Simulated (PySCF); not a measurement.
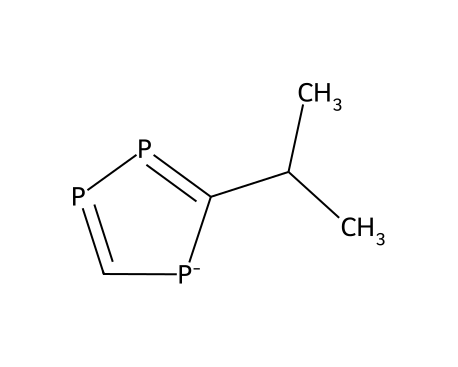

Charge −1, singlet. The computed structure is the end point of a GFN2-xTB optimisation. No frequency run is at hand to confirm it as a minimum. Properties computed with CAM-B3LYP/def2-SVPD, gas phase (PySCF 2.14.0).

Question: Give the HOMO energy (Kohn–Sham orbital) at this level.

Answer: −2.44 eV.

Question: Estimate the mean static polarisability.

Answer: 146.7 bohr³.

The geometry is semi-empirical. Around P such bond lengths and angles can be off by a tenth of an ångström or more and by several degrees, and values that hang on the shape move with them.

Cost: the TDDFT CAM-B3LYP/def2-SVPD run behind this (16 atoms in its input) took 58 s (wall time) on one thread of Arm Neoverse V1, with a peak memory of 1.1 GiB. The host was shared with other jobs, which can slow a run.
